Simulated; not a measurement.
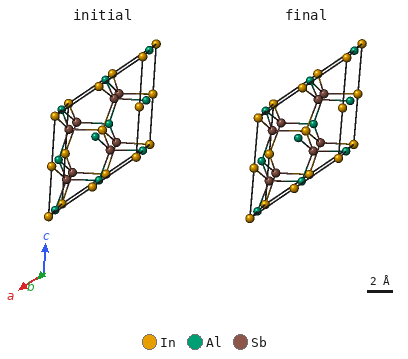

The structure of a crystal of AlInSb$_{2}$ (a generated structure, set up in P1) (coarse preliminary run) before (left) and after (right) a relaxation, at one scale.

The picture is a ball-and-stick view of the cell of the calculation, seen from a free direction.

Case: Al and In exchanged on 2 pairs of sites drawn at random in a supercell of the crystal, relaxed further on a centred mesh.

Method: DFT PBE, scalar-relativistic, plane waves, PAW.

Input file:
```yaml
crystal:
  lattice:
    - [-9.022955542, -0.1714717489, 0.0011696726]
    - [0.1714717489, 9.0244023642, 0.0012903642]
    - [4.4265706056, -4.4273795263, -6.4996887865]
  atoms:
    - { symbol: In, position: [0.9999088611, 0.9997538252, 0.9992573581] }
    - { symbol: Al, position: [0.0013917361, 0.5014412906, 0.0026221238] }
    - { symbol: In, position: [0.4995024481, 0.9997936917, 0.9988626829] }
    - { symbol: Al, position: [0.501754085, 0.5016178324, 0.0031285675] }
    - { symbol: In, position: [0.0017330411, 0.0001190573, 0.5014070913] }
    - { symbol: Al, position: [0.9999469123, 0.5009803889, 0.50191125] }
    - { symbol: Al, position: [0.5021584181, 0.0007086757, 0.5017996125] }
    - { symbol: In, position: [0.4997816156, 0.5015317392, 0.5017713155] }
    - { symbol: Sb, position: [0.8684356875, 0.1350432706, 0.7514810328] }
    - { symbol: Sb, position: [0.8832718163, 0.6165317077, 0.7513968591] }
    - { symbol: Sb, position: [0.3856924877, 0.1356656369, 0.7511840495] }
    - { symbol: Sb, position: [0.3658430127, 0.6160414351, 0.7516779866] }
    - { symbol: Sb, position: [0.8801217305, 0.1389683029, 0.2594839021] }
    - { symbol: Sb, position: [0.8720541969, 0.6134702333, 0.2441306556] }
    - { symbol: Sb, position: [0.3799463514, 0.1206880099, 0.2597841156] }
    - { symbol: Sb, position: [0.3723027848, 0.6303746033, 0.2440090605] }
  symmetry: { detect: false }
basis:
  ecutwfc: 420
kpoints:
  mp_grid: { grid: [3, 3, 3] }
hamiltonian:
  xc: pbe
scf:
  occupations: { method: gaussian, width: 0.1 }
  lower_state_search: "off"
output:
  forces: true
  stress: true
  eigenvalues: true
relax:
  adjacent_minimum: "off"
  f_tol: 0.04
  max_steps: 25
  cell: { stress_tol: 0.3 }
```

Command:
```bash
dft run input.yaml --threads 4 --pin off --max-ram 9216MiB --backend cpu --events-out ev --progress --plain --runs-dir out
```

> What changed between the two?

Over 2 accepted moves (3 points after the start) the energy falls by 51.0 meV per cell of the calculation. Largest force component: 0.034 eV/Å at the start, 0.038 eV/Å at the end. Pressure: 0.07 GPa at the start and 0.03 GPa at the end. The SCF was repeated once at an unchanged geometry on a basis and grid sized afresh for the cell, which shifted the energy by 0.4 meV per cell of the calculation at most. The largest moves relative to the cell, 0.013 Å, are those of Sb11 and Sb12. Sb11 goes roughly along [−1 −1 0]. By element the largest moves are Sb 0.013 Å, In 0.011 Å, Al 0.011 Å. Cell: a 9.025 → 9.083 Å (+0.6 %), b 9.026 → 9.086 Å (+0.7 %), c 9.025 → 9.082 Å (+0.6 %), α 118.8° → 120.0°, β 118.8° → 120.0°, γ 92.2° → 90.0°. Volume +0.1 %. Among the contacts that change: In5–Sb9 2.846 → 2.842 Å. Bond angles that change, for instance: In3–Sb13–In5 109.7° → 107.4°, Sb9–Al7–Sb15 110.6° → 108.3°, Sb11–Al4–Sb16 114.6° → 112.3°. The space group (tolerance 0.01 Å) goes from C2 (No. 5) to Ima2 (No. 46).

The PBE cell relaxation behind this (16 atoms in its input) took 36 s of wall time on 4 threads of AMD EPYC 9R45 (Zen 5), with a peak memory of 1.9 GiB. The host was shared, and the program was a development build.
